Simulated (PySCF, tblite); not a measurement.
# C10H14O: changes of charge, electronic excitations

What do calculations give for the changes of charge, electronic excitations of C10H14O (`CC(C)(C)c1ccc(O)cc1`)?

Computed with tblite 0.8.0 and PySCF 2.14.0 and routines of our own; the level stands in each step. Atoms count from 0.

## (1) The system as given

25 atoms, charge 0, multiplicity 1; geometry from: start built from the parent or by distance geometry.

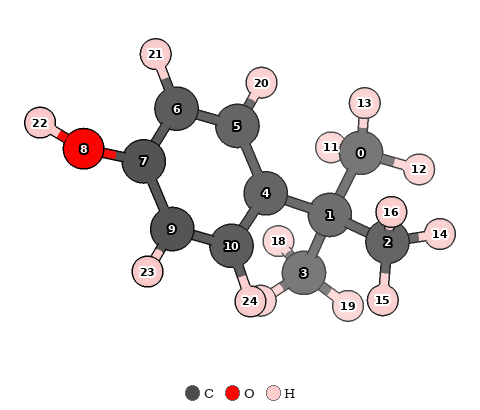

The starting geometry (carbon dark grey, oxygen red, hydrogen pink).

## (2) Relaxing the molecule with GFN2-xTB

The job: settings as JSON, then the geometry in Å.

```
{"job": {"kind": "relax", "xc": "GFN2-xTB", "basis": "xTB"}, "charge": 0, "multiplicity": 1}
C     -1.994100    -1.282800     0.413100
C     -1.342300    -0.015500    -0.067200
C     -1.974900     1.123700     0.696600
C     -1.509100     0.138300    -1.574500
C      0.135600    -0.012300     0.188100
C      0.819100    -1.053700     0.748300
C      2.206700    -1.013700     0.944900
C      2.913300     0.113500     0.559200
O      4.274200     0.221300     0.708400
C      2.214400     1.142900    -0.017700
C      0.857700     1.094600    -0.219400
H     -1.891800    -2.041400    -0.386000
H     -3.123500    -1.039300     0.516800
H     -1.656300    -1.630000     1.386700
H     -3.043300     0.843600     0.873300
H     -2.004600     2.051000     0.091800
H     -1.535500     1.297300     1.690200
H     -0.664600     0.716700    -1.924100
H     -1.343900    -0.901400    -1.946000
H     -2.491600     0.524800    -1.826700
H      0.319000    -1.938200     1.091600
H      2.724400    -1.849700     1.414600
H      4.963700    -0.441300     0.490600
H      2.732000     2.022600    -0.351200
H      0.393700     1.977200    -0.677000
```

Run with:

```console
$ OMP_NUM_THREADS=1 python redox_run.py task.json out
```

The driver reads the jobs from task.json and runs them one after another.

The log of the run:

```text
step      E/eV     max force
  0    -886.66587    2.350
  1    -886.93813    1.092
  2    -887.05929    0.894
  3    -887.15051    0.785
  4    -887.22997    0.491
  5    -887.26154    0.414
  6    -887.29440    0.344
  7    -887.31659    0.361
  8    -887.33891    0.304
  9    -887.36181    0.334
 10    -887.38804    0.420
 11    -887.41394    0.369
 12    -887.43595    0.290
 13    -887.45441    0.253
 14    -887.47211    0.271
 15    -887.49298    0.298
 16    -887.51043    0.403
 17    -887.52031    0.561
 18    -887.52936    0.177
 19    -887.53386    0.178
 20    -887.53847    0.166
 21    -887.54493    0.183
 22    -887.55240    0.186
 23    -887.55970    0.169
 24    -887.56535    0.148
 25    -887.56975    0.149
 26    -887.57410    0.189
 27    -887.57899    0.170
 28    -887.58424    0.169
 29    -887.58885    0.138
 30    -887.59252    0.136
 31    -887.59552    0.133
 32    -887.59839    0.097
 33    -887.60061    0.077
 34    -887.60211    0.067
 35    -887.60308    0.070
 36    -887.60391    0.061
 37    -887.60472    0.065
 38    -887.60552    0.057
 39    -887.60631    0.070
 40    -887.60705    0.059
 41    -887.60767    0.049
 42    -887.60817    0.053
 43    -887.60866    0.048
 44    -887.60920    0.050
 45    -887.60975    0.055
 46    -887.61024    0.054
 47    -887.61068    0.044
 48    -887.61108    0.035
 49    -887.61146    0.034
 50    -887.61179    0.036
 51    -887.61213    0.040
 52    -887.61259    0.047
 53    -887.61321    0.055
 54    -887.61396    0.072
 55    -887.61471    0.079
 56    -887.61544    0.072
 57    -887.61607    0.053
 58    -887.61659    0.042
 59    -887.61690    0.037
 60    -887.61707    0.024
 61    -887.61716    0.018
 62    -887.61726    0.019
 63    -887.61737    0.026
 64    -887.61747    0.028
 65    -887.61756    0.025
 66    -887.61764    0.021
 67    -887.61772    0.021
 68    -887.61781    0.018
 69    -887.61788    0.018
 70    -887.61794    0.015
 71    -887.61800    0.015
 72    -887.61804    0.014
 73    -887.61809    0.016
 74    -887.61812    0.013
 75    -887.61815    0.010
 76    -887.61818    0.010
 77    -887.61820    0.010
 78    -887.61822    0.012
 79    -887.61825    0.011
 80    -887.61827    0.011
 81    -887.61829    0.010
```

Step by step: (not every step is listed)

```tsv
step	energy from step 0 (eV)	largest force (eV/Å)
0	0.0000	2.3496
1	-0.2723	1.0921
2	-0.3934	0.8938
3	-0.4846	0.7854
4	-0.5641	0.4911
5	-0.5957	0.4137
6	-0.6285	0.3437
7	-0.6507	0.3611
8	-0.6730	0.3036
14	-0.8062	0.2712
20	-0.8726	0.1659
26	-0.9082	0.1894
32	-0.9325	0.0967
38	-0.9396	0.0569
44	-0.9433	0.0500
50	-0.9459	0.0362
56	-0.9496	0.0723
62	-0.9514	0.0185
68	-0.9519	0.0181
74	-0.9522	0.0130
76	-0.9523	0.0105
77	-0.9523	0.0099
78	-0.9523	0.0117
79	-0.9524	0.0110
80	-0.9524	0.0112
81	-0.9524	0.0102
```

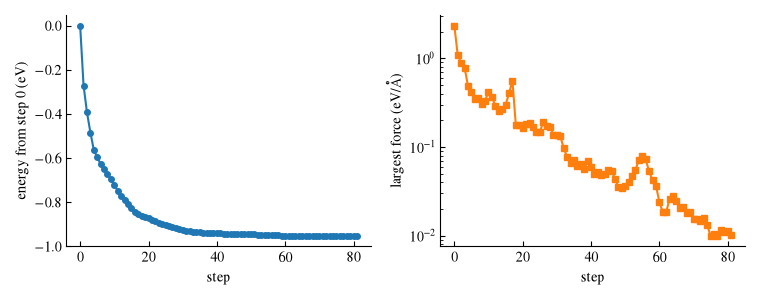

Energy and largest force along the relaxation.

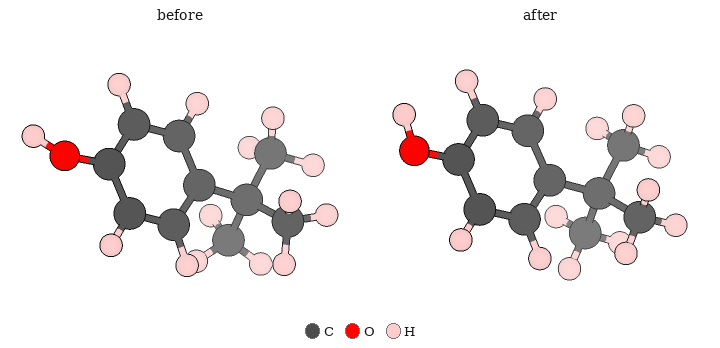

Before and after, at one scale.

Close pairs (by a distance rule), those that changed most:

```tsv
bond	before (Å)	after (Å)	change (Å)
C0–H12	1.160	1.088	-0.072
C2–H14	1.119	1.088	-0.030
C3–H18	1.116	1.088	-0.028
C0–C1	1.504	1.531	+0.027
C1–C2	1.510	1.535	+0.025
C4–C5	1.366	1.388	+0.022
C2–H15	1.107	1.086	-0.021
C1–C4	1.500	1.521	+0.021
```

The final coordinates are the input of the step that follows.

## (3) Harmonic vibrations with GFN2-xTB

The job: settings as JSON, then the geometry in Å.

```
{"job": {"kind": "ir", "xc": "GFN2-xTB", "basis": "xTB"}, "charge": 0, "multiplicity": 1}
C     -1.983693    -1.295071     0.470034
C     -1.331626    -0.014660    -0.059133
C     -1.955203     1.176957     0.681016
C     -1.632557     0.091455    -1.560422
C      0.176177     0.000830     0.140479
C      0.882219    -1.074014     0.662553
C      2.255799    -1.023187     0.829065
C      2.965197     0.114516     0.476502
O      4.315781     0.211246     0.631587
C      2.275339     1.197750    -0.056056
C      0.907881     1.131180    -0.219692
H     -1.622589    -2.169378    -0.066290
H     -3.061331    -1.238644     0.329071
H     -1.789878    -1.422158     1.532586
H     -3.038346     1.156339     0.579818
H     -1.597891     2.123329     0.285525
H     -1.706743     1.134157     1.739292
H     -1.233995     1.011869    -1.977802
H     -1.184824    -0.745321    -2.092314
H     -2.706862     0.074482    -1.731619
H      0.374799    -1.979362     0.952538
H      2.779242    -1.877179     1.240570
H      4.658336    -0.607757     1.009314
H      2.827665     2.081519    -0.333702
H      0.405236     1.989390    -0.638296
```

The log of the run:

```text
mode    cm-1     km/mol
  1      45.2      0.83
  2      84.7      0.01
  3     169.8      0.08
  4     200.3      1.00
  5     221.3      0.03
  6     237.2      0.09
  7     292.3      0.45
  8     311.0      0.42
  9     327.5      0.76
 10     360.6      1.64
 11     377.9     13.18
 12     389.6      7.84
 13     425.1     74.94
 14     434.2     72.56
 15     460.4      0.80
 16     491.9      0.72
 17     535.8      0.24
 18     614.4      0.92
 19     680.1      7.74
 20     686.8      5.12
 21     808.1     33.70
 22     835.4     21.20
 23     863.4      1.20
 24     893.8      0.37
 25     902.1      0.02
 26     922.6      0.13
 27     960.5      1.46
 28     962.3      0.51
 29     963.0      0.48
 30    1010.3     18.17
 31    1034.8      0.23
 32    1036.0      0.11
 33    1130.5     18.92
 34    1143.9    132.15
 35    1154.2     65.24
 36    1203.2     19.03
 37    1229.2     13.91
 38    1234.9      9.85
 39    1264.6     45.01
 40    1290.4     36.20
 41    1302.2     95.62
 42    1338.0     48.45
 43    1403.5      7.14
 44    1405.9      3.37
 45    1423.9     16.66
 46    1428.9      2.33
 47    1491.9      3.07
 48    1494.2     46.75
 49    1494.8      2.09
 50    1504.1     15.40
 51    1508.3     43.05
 52    1515.2      6.52
 53    1520.6      7.81
 54    1587.9     19.09
 55    1616.8     52.94
 56    3021.8      4.07
 57    3023.9      3.27
 58    3028.8      1.67
 59    3030.6    146.20
 60    3033.1      4.35
 61    3037.0     87.90
 62    3038.8     39.31
 63    3048.3     12.59
 64    3048.9     50.70
 65    3052.1     39.36
 66    3089.7     29.43
 67    3107.2     37.00
 68    3114.4     24.52
 69    3519.0     19.18
ZPE 558.769  H(298)-E 590.977  G(298)-E 465.446 kJ/mol  S 421.03 J/(mol K)
```

The strongest bands and the atoms that carry them (share of the mass-weighted mode):

```tsv
cm⁻¹	km/mol	atoms
425	74.9	H22 48 %, C7 10 %
434	72.6	H22 33 %, O8 11 %, C10 11 %
1144	132.2	C4 20 %, H22 19 %
1154	65.2	H22 32 %, H21 21 %, H23 19 %
1302	95.6	C1 29 %, C7 16 %, C4 14 %
1617	52.9	C9 22 %, C10 20 %, C6 19 %, C5 19 %
3031	146.2	H19 34 %, H14 31 %
3037	87.9	H13 32 %, H16 21 %, H11 20 %, H18 10 %
```

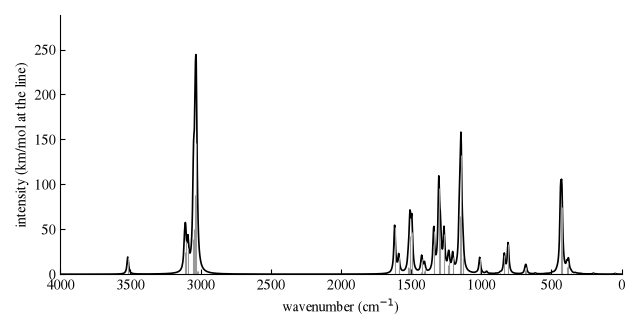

The infrared spectrum from these modes, unscaled. Lines are broadened to a width of 14 cm⁻¹ (Lorentzian).

## (4) Geometry optimisation at PBE0-D3(BJ)/def2-SVP

Settings changed since step 3:

```diff
@@ -1,2 +1,2 @@
-{"job": {"kind": "ir", "xc": "GFN2-xTB", "basis": "xTB"}, "charge": 0, "multiplicity": 1}
+{"job": {"xc": "PBE0", "basis": "def2-SVP", "d3": "d3bj", "grid": 1, "kind": "geom"}, "charge": 0, "multiplicity": 1}
 C     -1.983693    -1.295071     0.470034
```

The log of the run:

```text
step   0  E = -463.86599921  max force = 0.016062
step   1  E = -463.86835009  max force = 0.001694
step   2  E = -463.86837709  max force = 0.000318
step   3  E = -463.86837732  max force = 0.000553
step   4  E = -463.86837643  max force = 0.000422
optimisation converged
```

Wall time 2.6 min (1 thread of Arm Neoverse V2, shared host); peak memory 1.4 GiB.

Along the way:

```tsv
step	energy from step 0 (eV)	largest force component (eV/Å)
0	0.0000	0.8259
1	-0.0640	0.0871
2	-0.0647	0.0164
3	-0.0647	0.0284
4	-0.0647	0.0217
```

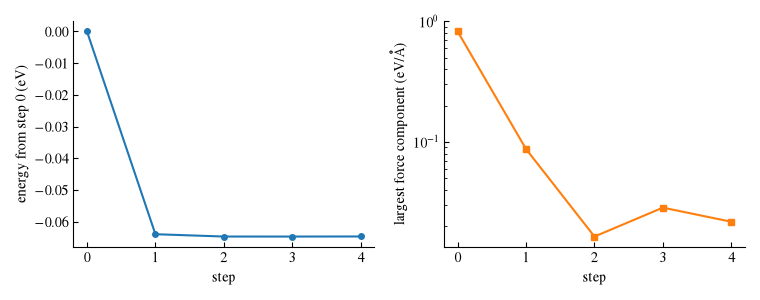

Energy and largest force along the relaxation.

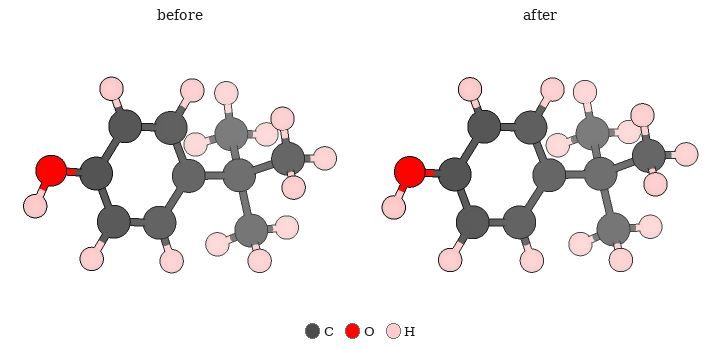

The geometry before (left) and after (right).

Close pairs (by a distance rule), those that changed most:

```tsv
bond	before (Å)	after (Å)	change (Å)
C3–H19	1.088	1.102	+0.014
C2–H15	1.086	1.100	+0.014
C10–H24	1.079	1.093	+0.014
C2–H14	1.088	1.102	+0.014
C3–H17	1.086	1.100	+0.014
C0–H11	1.087	1.101	+0.013
C0–H13	1.088	1.101	+0.013
C9–H23	1.079	1.092	+0.013
```

The next job starts from the end point, and lists it.

```tsv
at the end point	value
rotational constants (GHz, main isotopes)	2.554, 0.642, 0.578
dipole moment (D)	1.30
```

## (5) Single point (C10H14O): wB97X-D3(BJ)/ma-def2-SVP

Geometry: PBE0-D3(BJ)/def2-SVP.

The job: settings as JSON, then the geometry in Å.

```
{"job": {"kind": "sp", "xc": "wB97X", "basis": "ma-def2-SVP", "d3": "d3bj", "grid": 2}, "charge": 0, "multiplicity": 1}
C     -1.988786    -1.296533     0.405430
C     -1.338954    -0.002873    -0.088341
C     -1.971209     1.174083     0.669596
C     -1.625951     0.140890    -1.590671
C      0.174005     0.000400     0.139828
C      0.863190    -1.074687     0.706563
C      2.244417    -1.040735     0.901948
C      2.981503     0.083769     0.532076
O      4.318754     0.174593     0.701231
C      2.313193     1.171213    -0.040310
C      0.938962     1.119893    -0.227584
H     -1.596718    -2.178098    -0.124152
H     -3.074563    -1.260153     0.229815
H     -1.831289    -1.445029     1.484603
H     -3.062984     1.186387     0.522580
H     -1.577472     2.141120     0.323812
H     -1.770378     1.097571     1.749081
H     -1.211446     1.075548    -1.996412
H     -1.184270    -0.693998    -2.155678
H     -2.711700     0.146941    -1.777909
H      0.325501    -1.972749     1.011798
H      2.751831    -1.901334     1.349395
H      4.641807    -0.639345     1.101541
H      2.892103     2.049889    -0.330526
H      0.448209     1.987031    -0.676337
```

The log of the run:

```text
coarse grid: 20632 points
cycle   1  E = -464.4944809377  dE =  2.147e+00  |g| = 5.506e-01  |ddm| = 1.413e+01
cycle   2  E = -464.5282524960  dE = -3.377e-02  |g| = 4.728e-01  |ddm| = 3.947e+00
cycle   3  E = -464.5673026893  dE = -3.905e-02  |g| = 7.263e-02  |ddm| = 2.195e+00
cycle   4  E = -464.5683966525  dE = -1.094e-03  |g| = 2.571e-02  |ddm| = 4.136e-01
cycle   5  E = -464.5685539571  dE = -1.573e-04  |g| = 5.889e-03  |ddm| = 1.336e-01
cycle   6  E = -464.5685627506  dE = -8.794e-06  |g| = 1.431e-03  |ddm| = 3.137e-02
final grid: 198496 points
cycle   7  E = -464.6335082018  dE = -3.610e-05  |g| = 5.082e-03  |ddm| = 2.701e-01
cycle   8  E = -464.6335083429  dE = -1.411e-07  |g| = 5.359e-03  |ddm| = 4.872e-02
cycle   9  E = -464.6335138554  dE = -5.513e-06  |g| = 3.420e-04  |ddm| = 1.733e-02
cycle  10  E = -464.6335138913  dE = -3.593e-08  |g| = 1.921e-04  |ddm| = 3.515e-03
cycle  11  E = -464.6335139034  dE = -1.207e-08  |g| = 3.727e-05  |ddm| = 1.326e-03
cycle  12  E = -464.6335139049  dE = -1.539e-09  |g| = 2.527e-05  |ddm| = 3.252e-04
converged SCF energy = -464.6335139049
```

It took 39 s on 1 thread of Arm Neoverse V2, shared host; peak memory 1.4 GiB.

## (6) Single point (C₁₀H₁₄O+ (doublet)): wB97X-D3(BJ)/ma-def2-SVP

Geometry: PBE0-D3(BJ)/def2-SVP, that of another charge or spin state.

Settings changed since step 5:

```diff
@@ -1,2 +1,2 @@
-{"job": {"kind": "sp", "xc": "wB97X", "basis": "ma-def2-SVP", "d3": "d3bj", "grid": 2}, "charge": 0, "multiplicity": 1}
+{"job": {"kind": "sp", "xc": "wB97X", "basis": "ma-def2-SVP", "d3": "d3bj", "grid": 2}, "charge": 1, "multiplicity": 2}
 C     -1.988786    -1.296533     0.405430
```

The log of the run:

```text
final grid: 198496 points
cycle   1  E = -464.3179330799  dE = -2.410e-02  |g| = 1.604e-01  |ddm| = 1.524e+00
cycle   2  E = -464.3248310668  dE = -6.898e-03  |g| = 1.141e-01  |ddm| = 1.192e+00
cycle   3  E = -464.3310087290  dE = -6.178e-03  |g| = 1.222e-02  |ddm| = 4.318e-01
cycle   4  E = -464.3311334949  dE = -1.248e-04  |g| = 6.120e-03  |ddm| = 4.802e-02
cycle   5  E = -464.3311997139  dE = -6.622e-05  |g| = 3.008e-03  |ddm| = 3.951e-02
cycle   6  E = -464.3312144189  dE = -1.471e-05  |g| = 1.239e-03  |ddm| = 1.228e-02
cycle   7  E = -464.3312196221  dE = -5.203e-06  |g| = 6.546e-04  |ddm| = 8.759e-03
cycle   8  E = -464.3312217650  dE = -2.143e-06  |g| = 3.942e-04  |ddm| = 5.195e-03
cycle   9  E = -464.3312226799  dE = -9.149e-07  |g| = 2.334e-04  |ddm| = 3.591e-03
cycle  10  E = -464.3312228727  dE = -1.927e-07  |g| = 1.402e-04  |ddm| = 1.439e-03
cycle  11  E = -464.3312229455  dE = -7.281e-08  |g| = 5.565e-05  |ddm| = 1.232e-03
cycle  12  E = -464.3312229582  dE = -1.277e-08  |g| = 4.391e-05  |ddm| = 3.950e-04
cycle  13  E = -464.3312229651  dE = -6.830e-09  |g| = 2.327e-05  |ddm| = 2.695e-04
converged SCF energy = -464.3312229651
```

Wall time 85 s (1 thread of Arm Neoverse V2, shared host); peak memory 1.6 GiB.

## (7) Geometry optimisation with GFN2-xTB

This step treats C10H14O+ (doublet), labelled `CC(C)(C)[C]1C=CC(=[OH+])C=C1` (the label fixes atoms and charge, not where charge and spin sit).

The job: settings as JSON, then the geometry in Å.

```
{"job": {"kind": "relax", "xc": "GFN2-xTB", "basis": "xTB"}, "charge": 1, "multiplicity": 2}
C     -1.972500    -1.302700     0.400100
C     -1.349700     0.005800    -0.111400
C     -1.953800     1.166500     0.672800
C     -1.628400     0.155500    -1.611300
C      0.170800    -0.003400     0.151200
C      0.852200    -1.076400     0.697800
C      2.244800    -1.034900     0.890900
C      2.993000     0.092800     0.537100
O      4.327800     0.167800     0.700000
C      2.303800     1.168500    -0.035000
C      0.932000     1.115900    -0.234500
H     -1.605200    -2.184800    -0.124300
H     -3.085700    -1.257800     0.246400
H     -1.823900    -1.446900     1.475700
H     -3.070500     1.203300     0.523100
H     -1.583800     2.143000     0.344800
H     -1.769200     1.103700     1.752100
H     -1.215000     1.064100    -1.999900
H     -1.186400    -0.688100    -2.147300
H     -2.702400     0.149800    -1.769100
H      0.318000    -1.960200     1.016900
H      2.748900    -1.896400     1.348600
H      4.653100    -0.624100     1.123400
H      2.878100     2.035400    -0.335600
H      0.449800     1.995800    -0.673200
```

The log of the run:

```text
step      E/eV     max force
  0    -874.62107    2.075
  1    -874.81992    1.277
  2    -874.85375    0.388
  3    -874.86782    0.373
  4    -874.87760    0.220
  5    -874.88317    0.166
  6    -874.88738    0.150
  7    -874.89092    0.122
  8    -874.89356    0.119
  9    -874.89534    0.105
 10    -874.89641    0.082
 11    -874.89713    0.061
 12    -874.89766    0.042
 13    -874.89802    0.037
 14    -874.89826    0.032
 15    -874.89847    0.039
 16    -874.89874    0.046
 17    -874.89907    0.053
 18    -874.89941    0.044
 19    -874.89967    0.036
 20    -874.89985    0.033
 21    -874.90000    0.035
 22    -874.90015    0.033
 23    -874.90028    0.023
 24    -874.90038    0.018
 25    -874.90043    0.017
 26    -874.90046    0.013
 27    -874.90048    0.011
 28    -874.90050    0.013
 29    -874.90052    0.015
 30    -874.90054    0.013
 31    -874.90055    0.009
```

The steps of the relaxation:

```tsv
step	energy from step 0 (eV)	largest force (eV/Å)
0	0.0000	2.0749
1	-0.1988	1.2771
2	-0.2327	0.3883
3	-0.2468	0.3731
4	-0.2565	0.2195
5	-0.2621	0.1656
6	-0.2663	0.1503
7	-0.2699	0.1224
8	-0.2725	0.1187
9	-0.2743	0.1048
10	-0.2753	0.0819
11	-0.2761	0.0614
12	-0.2766	0.0425
13	-0.2769	0.0367
14	-0.2772	0.0317
15	-0.2774	0.0387
16	-0.2777	0.0458
17	-0.2780	0.0533
18	-0.2783	0.0439
19	-0.2786	0.0362
20	-0.2788	0.0332
21	-0.2789	0.0347
22	-0.2791	0.0325
23	-0.2792	0.0232
24	-0.2793	0.0185
25	-0.2794	0.0175
26	-0.2794	0.0130
27	-0.2794	0.0108
28	-0.2794	0.0134
29	-0.2794	0.0149
30	-0.2795	0.0126
31	-0.2795	0.0091
```

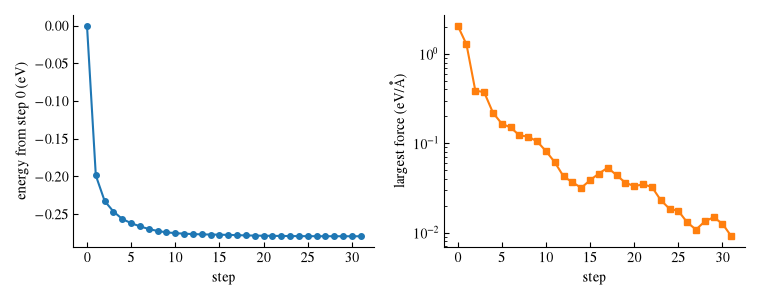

Energy and force, step by step.

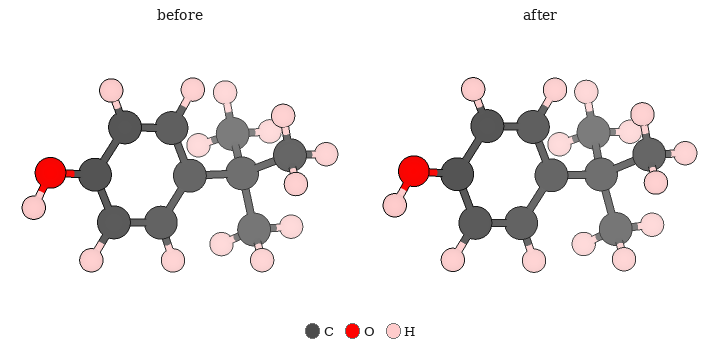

Before and after, at one scale.

Close pairs (by a distance rule), those that changed most:

```tsv
bond	before (Å)	after (Å)	change (Å)
C1–C4	1.543	1.489	-0.054
C2–H14	1.127	1.086	-0.041
C5–C6	1.407	1.368	-0.038
C7–O8	1.347	1.308	-0.038
C0–H12	1.125	1.087	-0.038
C4–C5	1.384	1.416	+0.032
C1–C2	1.525	1.550	+0.025
C9–C10	1.387	1.365	-0.023
```

The final coordinates are the input of the step that follows.

(Part 1 of 2 ends here.)
